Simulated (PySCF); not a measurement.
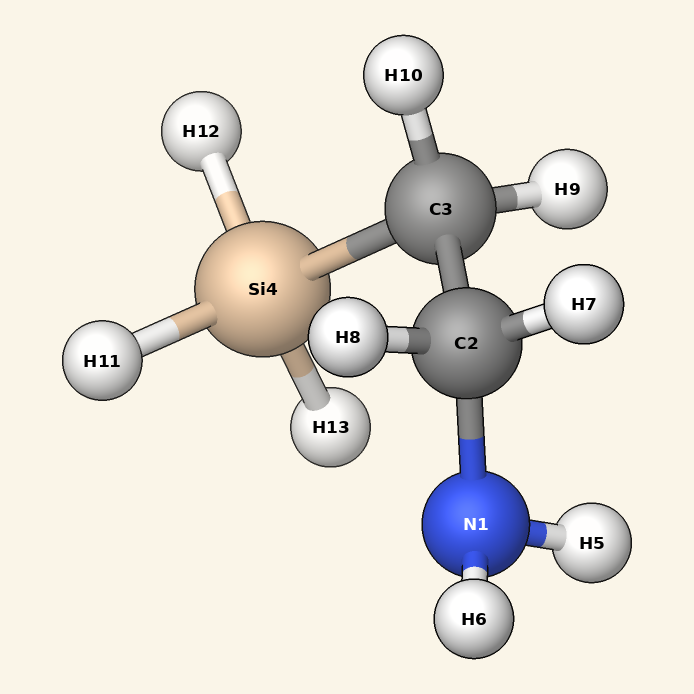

The computed structure is the end point of a PBE0-D3(BJ)/def2-SVP optimisation. No frequency run is at hand to confirm it as a minimum. Electric field gradients from the ground-state density, B3LYP/pcJ-1 (PySCF 2.14.0), non-relativistic apart from any core potentials.

Give the largest field-gradient component, the quadrupole coupling constant and the asymmetry for 14N at N1 (Q = 20.44 mb), 2H at H5 (Q = 2.86 mb), 2H at H6 (Q = 2.86 mb), 2H at H7 (Q = 2.86 mb), 2H at H8 (Q = 2.86 mb).

| atom | V_zz (a.u.) | e²qQ/h (MHz) | η |
| --- | --- | --- | --- |
| N1 | −1.118 | −5.37 | 0.09 |
| H5 | 0.375 | 0.252 | 0.18 |
| H6 | 0.380 | 0.256 | 0.17 |
| H7 | 0.261 | 0.175 | 0.04 |
| H8 | 0.270 | 0.181 | 0.05 |

The B3LYP/pcJ-1 indirect spin-spin coupling run behind this (13 atoms in its input) needed 47 s (wall time) on one thread of Arm Neoverse N1, with a peak memory of 0.8 GiB. The host was shared, so the time is rough.
